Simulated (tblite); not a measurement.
Geometry relaxation of C$_{7}$H$_{6}$ClO$_{2}$ (charge −1) (part 1 of 2)

- system: C$_{7}$H$_{6}$ClO$_{2}$, charge −1
- method: GFN2-xTB geometry optimisation, gas phase (tblite 0.8.0)

It belongs to a series of runs on one base structure; here: H replaced by Cl.

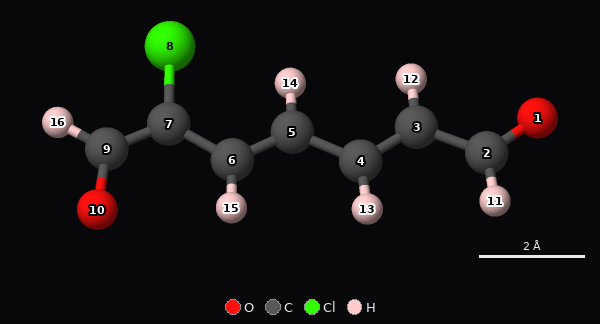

*The structure as given in the input (ball-and-stick view, seen at a tilt; atoms are numbered from 1 in the order of the input).*

Input file:
```
{"job": {"kind": "relax", "xc": "GFN2-xTB", "basis": "xTB"}, "charge": -1, "multiplicity": 1}
O      4.393900     0.863600    -1.388600
C      3.619200     0.282400    -0.578300
C      2.184100     0.474900    -0.750300
C      1.310400    -0.103800     0.064200
C     -0.103100     0.137100    -0.172300
C     -1.084700    -0.371200     0.544000
C     -2.449000    -0.025100     0.166300
Cl    -2.808600     1.026100    -1.191400
C     -3.478800    -0.500600     0.847700
O     -3.353800    -1.335200     1.948200
H      4.012500    -0.348000     0.232300
H      1.847900     1.111300    -1.573900
H      1.673500    -0.731800     0.883700
H     -0.383400     0.787800    -1.024600
H     -0.864100    -1.012800     1.396100
H     -4.523600    -0.245800     0.585200
```

The first line tells a small driver script what to run in tblite; the rest is the geometry in Å.

Hardware: 1 CPU thread, shared host.

Run as:
```bash
OMP_NUM_THREADS=1 python <driver script> task.json out
```

The program's output:
```
step      E/eV     max force
  0    -839.96770    7.405
  1    -840.78231    2.732
  2    -840.93403    1.431
  3    -840.99620    0.884
  4    -841.06246    0.635
  5    -841.10847    0.515
  6    -841.12987    0.498
  7    -841.14848    0.345
  8    -841.15684    0.239
  9    -841.16123    0.198
 10    -841.16519    0.200
 11    -841.17044    0.260
 12    -841.17592    0.254
 13    -841.18089    0.172
 14    -841.18496    0.185
 15    -841.18825    0.173
 16    -841.19075    0.147
 17    -841.19230    0.105
 18    -841.19345    0.123
 19    -841.19506    0.162
 20    -841.19769    0.228
 21    -841.20146    0.233
 22    -841.20574    0.196
 23    -841.20942    0.156
 24    -841.21212    0.165
 25    -841.21463    0.152
 26    -841.21709    0.160
 27    -841.21906    0.123
 28    -841.22077    0.122
 29    -841.22282    0.181
 30    -841.22544    0.189
 31    -841.22840    0.136
 32    -841.23085    0.094
 33    -841.23229    0.083
 34    -841.23315    0.088
 35    -841.23390    0.076
 36    -841.23461    0.074
 37    -841.23528    0.074
 38    -841.23589    0.067
 39    -841.23646    0.068
 40    -841.23699    0.077
 41    -841.23747    0.064
 42    -841.23788    0.057
 43    -841.23822    0.039
 44    -841.23850    0.044
 45    -841.23869    0.037
 46    -841.23882    0.034
 47    -841.23890    0.030
 48    -841.23897    0.022
 49    -841.23903    0.021
 50    -841.23908    0.015
 51    -841.23911    0.010
 52    -841.23913    0.009
```

Trajectory as extended XYZ (Å, eV, eV/Å), 30 of the 53 frames kept, from step=0 to step=52:
```
16
Properties=species:S:1:pos:R:3:forces:R:3 step=0 energy=-839.96770
O     4.3939    0.8636   -1.3886   -0.5330  -1.2090   1.6210
C     3.6192    0.2824   -0.5783   -0.1170   1.9630  -2.5700
C     2.1841    0.4749   -0.7503    2.5220   0.1890  -0.4050
C     1.3104   -0.1038    0.0642   -2.6050  -0.1620   0.4150
C    -0.1031    0.1371   -0.1723    3.0870   0.6360  -1.0690
C    -1.0847   -0.3712    0.5440   -2.7120   0.1210   0.0790
C    -2.4490   -0.0251    0.1663    2.8410  -0.1890   0.0680
Cl   -2.8086    1.0261   -1.1914    0.2120  -0.1440   0.1660
C    -3.4788   -0.5006    0.8477   -2.1710  -4.1630   5.7260
O    -3.3538   -1.3352    1.9482   -0.5110   3.2940  -4.3720
H     4.0125   -0.3480    0.2323   -0.1700   0.0400  -0.0460
H     1.8479    1.1113   -1.5739    0.3610  -0.2800   0.3460
H     1.6735   -0.7318    0.8837   -0.4710   0.1910  -0.2490
H    -0.3834    0.7878   -1.0246    0.6120  -0.4460   0.5680
H    -0.8641   -1.0128    1.3961   -0.6900   0.1960  -0.2680
H    -4.5236   -0.2458    0.5852    0.3440  -0.0350  -0.0100
16
Properties=species:S:1:pos:R:3:forces:R:3 step=2 energy=-840.93403
O     4.4104    0.8547   -1.3778   -0.0070  -0.4700   0.6170
C     3.5996    0.3055   -0.6073    1.0920   0.5320  -0.7560
C     2.2202    0.4725   -0.7494   -0.2190   0.0670  -0.0790
C     1.2809   -0.1006    0.0629    0.1490   0.0800  -0.0870
C    -0.0644    0.1420   -0.1824    0.0480  -0.0250  -0.0060
C    -1.1154   -0.3611    0.5346    0.1270   0.1890  -0.1870
C    -2.4208   -0.0384    0.1818   -0.4310  -0.3980   0.5420
Cl   -2.8037    1.0204   -1.1844    0.1240  -0.3420   0.4300
C    -3.5049   -0.5508    0.9180    0.1210   0.0110   0.0440
O    -3.3638   -1.2939    1.8932   -0.3260  -0.0280   0.0310
H     4.0053   -0.3441    0.2275   -0.4330   0.2940  -0.3640
H     1.8576    1.1049   -1.5661    0.3700  -0.2140   0.2590
H     1.6597   -0.7272    0.8778   -0.5380   0.1500  -0.1850
H    -0.3666    0.7794   -1.0141    0.5900  -0.1100   0.1170
H    -0.8826   -1.0075    1.3889   -0.6550   0.2760  -0.3680
H    -4.5190   -0.2467    0.5852   -0.0110  -0.0120  -0.0080
16
Properties=species:S:1:pos:R:3:forces:R:3 step=4 energy=-841.06246
O     4.4409    0.8471   -1.3697    0.3760   0.0180  -0.0470
C     3.6175    0.3194   -0.6263    0.0880   0.0420  -0.0590
C     2.2241    0.4727   -0.7500    0.4700   0.0700  -0.1130
C     1.2875   -0.0948    0.0563   -0.1000  -0.0080   0.0150
C    -0.0597    0.1406   -0.1828    0.2030   0.0700  -0.1030
C    -1.1136   -0.3490    0.5224   -0.2610  -0.0790   0.1310
C    -2.4346   -0.0583    0.2084    0.3970   0.2990  -0.3950
Cl   -2.7969    1.0011   -1.1603   -0.0130  -0.2150   0.2730
C    -3.5079   -0.5528    0.9244   -0.4890  -0.2050   0.3060
O    -3.3821   -1.2970    1.8970   -0.2910  -0.2870   0.3910
H     3.9824   -0.3288    0.2086   -0.1560   0.0350  -0.0360
H     1.8766    1.0955   -1.5549    0.0530   0.1620  -0.2210
H     1.6298   -0.7199    0.8689   -0.2160  -0.0970   0.1350
H    -0.3330    0.7740   -1.0086    0.3130   0.1770  -0.2540
H    -0.9196   -0.9934    1.3702   -0.3230  -0.0060   0.0100
H    -4.5189   -0.2474    0.5848   -0.0500   0.0240  -0.0350
16
Properties=species:S:1:pos:R:3:forces:R:3 step=5 energy=-841.10847
O     4.4688    0.8437   -1.3669    0.3780   0.1440  -0.2130
C     3.6290    0.3283   -0.6383   -0.0660  -0.1150   0.1550
C     2.2372    0.4740   -0.7523    0.2290   0.0780  -0.1060
C     1.2897   -0.0911    0.0521    0.1490   0.0010  -0.0260
C    -0.0529    0.1409   -0.1848   -0.0350   0.0790  -0.0820
C    -1.1178   -0.3432    0.5176    0.0280  -0.0420   0.0340
C    -2.4344   -0.0633    0.2154   -0.1030   0.1910  -0.2090
Cl   -2.7933    0.9848   -1.1397   -0.1300  -0.0010   0.0000
C    -3.5206   -0.5577    0.9339    0.0320  -0.3250   0.3980
O    -3.3996   -1.3065    1.9096   -0.3270  -0.0320   0.0720
H     3.9652   -0.3191    0.1968    0.0460  -0.1340   0.1790
H     1.8890    1.0940   -1.5538   -0.0440   0.2620  -0.3480
H     1.6071   -0.7180    0.8670   -0.0410  -0.1800   0.2410
H    -0.3057    0.7751   -1.0115    0.1490   0.2550  -0.3510
H    -0.9490   -0.9855    1.3597   -0.1100  -0.2110   0.2840
H    -4.5202   -0.2472    0.5837   -0.1540   0.0310  -0.0270
16
Properties=species:S:1:pos:R:3:forces:R:3 step=7 energy=-841.14848
O     4.5046    0.8429   -1.3682   -0.0050  -0.0520   0.0690
C     3.6454    0.3341   -0.6467    0.0920  -0.0180   0.0160
C     2.2543    0.4808   -0.7618   -0.0800   0.0480  -0.0540
C     1.2992   -0.0881    0.0476    0.1220   0.0540  -0.0960
C    -0.0470    0.1463   -0.1921   -0.0900   0.0200   0.0020
C    -1.1211   -0.3399    0.5146    0.1670   0.0140  -0.0580
C    -2.4421   -0.0642    0.2192   -0.1050  -0.1360   0.2160
Cl   -2.7983    0.9723   -1.1241   -0.2460   0.1510  -0.1890
C    -3.5281   -0.5710    0.9524   -0.0170  -0.0150  -0.0100
O    -3.4307   -1.3190    1.9277   -0.1760   0.0190  -0.0020
H     3.9535   -0.3174    0.1955    0.1690  -0.1210   0.1540
H     1.8991    1.1038   -1.5676    0.0180   0.1170  -0.1550
H     1.5852   -0.7238    0.8754    0.0670  -0.0240   0.0290
H    -0.2745    0.7872   -1.0295    0.0170   0.0940  -0.1280
H    -0.9799   -0.9883    1.3637    0.0490  -0.0920   0.1250
H    -4.5274   -0.2466    0.5828    0.0180  -0.0580   0.0820
16
Properties=species:S:1:pos:R:3:forces:R:3 step=9 energy=-841.16123
O     4.5131    0.8407   -1.3658   -0.0170  -0.0860   0.1140
C     3.6523    0.3330   -0.6457    0.0020  -0.0290   0.0390
C     2.2576    0.4861   -0.7686   -0.0020   0.0010  -0.0030
C     1.3045   -0.0860    0.0435   -0.0120   0.0480  -0.0660
C    -0.0463    0.1504   -0.1964   -0.0180   0.0010   0.0020
C    -1.1180   -0.3410    0.5145    0.0210   0.0220  -0.0370
C    -2.4458   -0.0678    0.2262    0.0440  -0.0370   0.0530
Cl   -2.8125    0.9761   -1.1286   -0.1630  -0.0260   0.0410
C    -3.5320   -0.5754    0.9569   -0.0610   0.0010   0.0010
O    -3.4474   -1.3227    1.9341   -0.0950   0.0200  -0.0180
H     3.9599   -0.3232    0.2031    0.0820   0.0050  -0.0080
H     1.9022    1.1126   -1.5796    0.0980  -0.0130   0.0130
H     1.5844   -0.7262    0.8785    0.0540   0.1120  -0.1540
H    -0.2670    0.7950   -1.0404   -0.0100  -0.0390   0.0550
H    -0.9834   -0.9935    1.3707    0.0810   0.0550  -0.0770
H    -4.5291   -0.2491    0.5863   -0.0050  -0.0370   0.0460
16
Properties=species:S:1:pos:R:3:forces:R:3 step=11 energy=-841.17044
O     4.5211    0.8327   -1.3558    0.0570  -0.0200   0.0220
C     3.6564    0.3288   -0.6404   -0.0320  -0.0440   0.0620
C     2.2613    0.4903   -0.7743    0.0880  -0.0300   0.0280
C     1.3065   -0.0801    0.0346   -0.0430   0.0290  -0.0270
C    -0.0454    0.1542   -0.2005   -0.0350  -0.0040  -0.0080
C    -1.1148   -0.3404    0.5121   -0.0930   0.0360  -0.0250
C    -2.4474   -0.0734    0.2358    0.0230   0.1080  -0.1600
Cl   -2.8373    0.9756   -1.1271   -0.0490  -0.1520   0.2050
C    -3.5386   -0.5783    0.9600   -0.0110  -0.0560   0.0970
O    -3.4688   -1.3249    1.9390   -0.0050  -0.0110   0.0100
H     3.9710   -0.3272    0.2083   -0.0360   0.0210  -0.0240
H     1.9137    1.1184   -1.5879    0.1130  -0.0270   0.0310
H     1.5882   -0.7186    0.8680    0.0670   0.0730  -0.1060
H    -0.2618    0.7981   -1.0447   -0.0760  -0.0150   0.0310
H    -0.9796   -0.9926    1.3692    0.1100   0.0560  -0.0850
H    -4.5319   -0.2537    0.5923   -0.0790   0.0370  -0.0530
16
Properties=species:S:1:pos:R:3:forces:R:3 step=13 energy=-841.18089
O     4.5363    0.8201   -1.3402    0.0750   0.0330  -0.0480
C     3.6628    0.3219   -0.6315    0.0380  -0.0060   0.0070
C     2.2708    0.4940   -0.7801    0.0590  -0.0240   0.0230
C     1.3065   -0.0697    0.0204   -0.0070  -0.0010   0.0120
C    -0.0462    0.1591   -0.2067   -0.0680   0.0230  -0.0450
C    -1.1157   -0.3364    0.5066   -0.0860   0.0370  -0.0180
C    -2.4524   -0.0773    0.2428   -0.0770   0.0340  -0.0660
Cl   -2.8733    0.9649   -1.1115    0.0200  -0.0940   0.1260
C    -3.5473   -0.5837    0.9680   -0.0160  -0.0270   0.0600
O    -3.4972   -1.3296    1.9473    0.1100  -0.0320   0.0320
H     3.9816   -0.3312    0.2138   -0.1260  -0.0380   0.0580
H     1.9379    1.1239   -1.5963    0.0970   0.0050  -0.0120
H     1.5968   -0.7042    0.8476    0.0660  -0.0430   0.0480
H    -0.2595    0.8015   -1.0486   -0.1460   0.0620  -0.0670
H    -0.9686   -0.9870    1.3606    0.0960   0.0090  -0.0230
H    -4.5401   -0.2572    0.5965   -0.0330   0.0620  -0.0880
16
Properties=species:S:1:pos:R:3:forces:R:3 step=14 energy=-841.18496
O     4.5434    0.8155   -1.3347    0.0510   0.0230  -0.0340
C     3.6665    0.3191   -0.6280    0.0600   0.0150  -0.0230
C     2.2757    0.4948   -0.7816    0.0190  -0.0070   0.0070
C     1.3060   -0.0656    0.0150   -0.0070  -0.0080   0.0160
C    -0.0482    0.1615   -0.2103   -0.0460   0.0350  -0.0540
C    -1.1182   -0.3339    0.5039   -0.0210   0.0230  -0.0110
C    -2.4563   -0.0782    0.2441   -0.0890  -0.0560   0.0590
Cl   -2.8872    0.9581   -1.1018    0.0140  -0.0090   0.0140
C    -3.5511   -0.5862    0.9722   -0.0260   0.0030   0.0100
O    -3.5052   -1.3321    1.9511    0.1230  -0.0270   0.0280
H     3.9826   -0.3335    0.2172   -0.1270  -0.0540   0.0810
H     1.9503    1.1257   -1.5993    0.0820   0.0160  -0.0260
H     1.6022   -0.6991    0.8401    0.0340  -0.0660   0.0810
H    -0.2628    0.8040   -1.0513   -0.1440   0.0760  -0.0870
H    -0.9613   -0.9841    1.3560    0.0640  -0.0010  -0.0050
H    -4.5441   -0.2570    0.5960    0.0130   0.0380  -0.0550
16
Properties=species:S:1:pos:R:3:forces:R:3 step=16 energy=-841.19075
O     4.5542    0.8103   -1.3286   -0.0020  -0.0330   0.0440
C     3.6735    0.3157   -0.6239    0.0190   0.0120  -0.0180
C     2.2827    0.4952   -0.7830   -0.0310   0.0150  -0.0140
C     1.3045   -0.0607    0.0090   -0.0030   0.0020  -0.0080
C    -0.0532    0.1668   -0.2181    0.0020   0.0370  -0.0410
C    -1.1224   -0.3298    0.5002    0.0740  -0.0020  -0.0080
C    -2.4642   -0.0821    0.2484    0.0100  -0.0890   0.1160
Cl   -2.9047    0.9495   -1.0895    0.0000   0.0780  -0.1010
C    -3.5575   -0.5898    0.9788   -0.0030   0.0070  -0.0230
O    -3.5081   -1.3361    1.9567    0.0580  -0.0080   0.0150
H     3.9773   -0.3393    0.2257   -0.0790  -0.0230   0.0360
H     1.9710    1.1287   -1.6044    0.0430   0.0110  -0.0180
H     1.6110   -0.6953    0.8338   -0.0700  -0.0160   0.0230
H    -0.2762    0.8108   -1.0586   -0.0710   0.0320  -0.0370
H    -0.9471   -0.9800    1.3492    0.0060   0.0030  -0.0010
H    -4.5484   -0.2551    0.5928    0.0460  -0.0260   0.0360
16
Properties=species:S:1:pos:R:3:forces:R:3 step=18 energy=-841.19345
O     4.5593    0.8069   -1.3244   -0.0020  -0.0490   0.0660
C     3.6761    0.3143   -0.6221   -0.0480  -0.0200   0.0300
C     2.2847    0.4960   -0.7841    0.0010   0.0160  -0.0190
C     1.3035   -0.0586    0.0060   -0.0250   0.0230  -0.0340
C    -0.0554    0.1714   -0.2240    0.0160   0.0150  -0.0100
C    -1.1210   -0.3283    0.4985    0.0370  -0.0040  -0.0090
C    -2.4659   -0.0866    0.2538    0.0600   0.0320  -0.0420
Cl   -2.9107    0.9496   -1.0890    0.0270   0.0110  -0.0150
C    -3.5598   -0.5920    0.9817    0.0590  -0.0230   0.0140
O    -3.5051   -1.3382    1.9599    0.0020  -0.0020   0.0090
H     3.9696   -0.3431    0.2315   -0.0410   0.0060  -0.0050
H     1.9818    1.1308   -1.6078    0.0080   0.0060  -0.0090
H     1.6103   -0.6950    0.8328   -0.1110   0.0340  -0.0410
H    -0.2868    0.8157   -1.0641   -0.0110  -0.0060   0.0080
H    -0.9401   -0.9784    1.3467    0.0080   0.0050  -0.0030
H    -4.5480   -0.2555    0.5932    0.0200  -0.0450   0.0610
16
Properties=species:S:1:pos:R:3:forces:R:3 step=20 energy=-841.19769
O     4.5684    0.7957   -1.3100    0.0210  -0.0350   0.0450
C     3.6759    0.3099   -0.6162   -0.0670  -0.0460   0.0660
C     2.2872    0.4990   -0.7880    0.0390   0.0180  -0.0310
C     1.3005   -0.0519   -0.0035   -0.0530   0.0390  -0.0420
C    -0.0575    0.1806   -0.2348   -0.0250  -0.0160   0.0200
C    -1.1149   -0.3261    0.4945   -0.0590   0.0060  -0.0070
C    -2.4632   -0.0915    0.2596    0.0210   0.1360  -0.1820
Cl   -2.9184    0.9506   -1.0895    0.0670  -0.0950   0.1200
C    -3.5571   -0.5973    0.9871    0.1040  -0.0240   0.0370
O    -3.5013   -1.3423    1.9666    0.0080   0.0000  -0.0030
H     3.9532   -0.3488    0.2406   -0.0010  -0.0100   0.0130
H     2.0004    1.1352   -1.6150   -0.0500   0.0200  -0.0230
H     1.5966   -0.6903    0.8265   -0.0860   0.0530  -0.0670
H    -0.3036    0.8231   -1.0723    0.0510  -0.0110   0.0140
H    -0.9288   -0.9752    1.3422    0.0280   0.0020  -0.0050
H    -4.5449   -0.2615    0.6009    0.0040  -0.0370   0.0440
16
Properties=species:S:1:pos:R:3:forces:R:3 step=22 energy=-841.20574
O     4.5898    0.7662   -1.2724    0.0190  -0.0270   0.0350
C     3.6732    0.2969   -0.5987   -0.0080  -0.0330   0.0470
C     2.2933    0.5071   -0.7990    0.0240   0.0260  -0.0460
C     1.2905   -0.0329   -0.0291   -0.0560   0.0380  -0.0270
C    -0.0653    0.2001   -0.2583   -0.0850  -0.0290   0.0180
C    -1.1061   -0.3202    0.4846   -0.1090   0.0190  -0.0010
C    -2.4575   -0.0955    0.2633   -0.0770   0.0790  -0.1070
Cl   -2.9328    0.9456   -1.0814    0.0640  -0.1160   0.1440
C    -3.5443   -0.6091    1.0000    0.0440   0.0190   0.0160
O    -3.4916   -1.3515    1.9813    0.1090  -0.0020  -0.0200
H     3.9174   -0.3632    0.2630    0.0390  -0.0590   0.0740
H     2.0391    1.1465   -1.6326   -0.1200   0.0360  -0.0370
H     1.5610   -0.6749    0.8056    0.0100   0.0380  -0.0530
H    -0.3366    0.8385   -1.0893    0.1220   0.0170  -0.0240
H    -0.9006   -0.9667    1.3301    0.0100   0.0050  -0.0170
H    -4.5370   -0.2779    0.6217    0.0140  -0.0110  -0.0010
16
Properties=species:S:1:pos:R:3:forces:R:3 step=23 energy=-841.20942
O     4.6002    0.7505   -1.2523    0.0090  -0.0310   0.0410
C     3.6715    0.2896   -0.5889    0.0190  -0.0190   0.0250
C     2.2964    0.5117   -0.8054   -0.0320   0.0100  -0.0210
C     1.2839   -0.0225   -0.0427   -0.0160   0.0370  -0.0310
C    -0.0713    0.2091   -0.2695   -0.0630  -0.0080  -0.0120
C    -1.1042   -0.3168    0.4796   -0.0890   0.0150   0.0070
C    -2.4564   -0.0959    0.2630   -0.0790  -0.0110   0.0150
Cl   -2.9384    0.9404   -1.0740    0.0250  -0.0530   0.0620
C    -3.5368   -0.6142    1.0063   -0.0170   0.0280   0.0050
O    -3.4834   -1.3560    1.9877    0.1550  -0.0050  -0.0190
H     3.9006   -0.3717    0.2757    0.0330  -0.0620   0.0780
H     2.0556    1.1527   -1.6419   -0.1230   0.0320  -0.0320
H     1.5436   -0.6658    0.7934    0.0570   0.0200  -0.0300
H    -0.3504    0.8463   -1.0978    0.1280   0.0350  -0.0490
H    -0.8861   -0.9620    1.3232   -0.0190   0.0090  -0.0230
H    -4.5325   -0.2865    0.6322    0.0100   0.0020  -0.0160
16
Properties=species:S:1:pos:R:3:forces:R:3 step=25 energy=-841.21463
O     4.6115    0.7305   -1.2265   -0.0050  -0.0380   0.0510
C     3.6687    0.2798   -0.5756    0.0020   0.0020  -0.0050
C     2.2978    0.5175   -0.8140   -0.0590  -0.0040   0.0100
C     1.2746   -0.0089   -0.0593    0.0190  -0.0070   0.0050
C    -0.0813    0.2188   -0.2827    0.0160   0.0260  -0.0430
C    -1.1059   -0.3121    0.4741    0.0270   0.0170  -0.0160
C    -2.4580   -0.0964    0.2626   -0.0170  -0.0840   0.1250
Cl   -2.9420    0.9326   -1.0637   -0.0560   0.0700  -0.0970
C    -3.5284   -0.6186    1.0139   -0.0630   0.0000   0.0080
O    -3.4630   -1.3610    1.9936    0.1360  -0.0200   0.0140
H     3.8826   -0.3844    0.2942   -0.0200  -0.0150   0.0190
H     2.0658    1.1609   -1.6534   -0.0650  -0.0050   0.0130
H     1.5264   -0.6539    0.7772    0.0910   0.0020  -0.0030
H    -0.3589    0.8568   -1.1099    0.0810   0.0420  -0.0600
H    -0.8707   -0.9560    1.3140   -0.0580   0.0100  -0.0190
H    -4.5267   -0.2966    0.6439   -0.0280   0.0020  -0.0020
```

Time and hardware: the GFN2-xTB geometry optimisation behind this (16 atoms in its input) needed 0.43 s on one thread of Arm Neoverse V1, with a peak memory of 0.18 GiB. The machine was shared, so the time is rough.
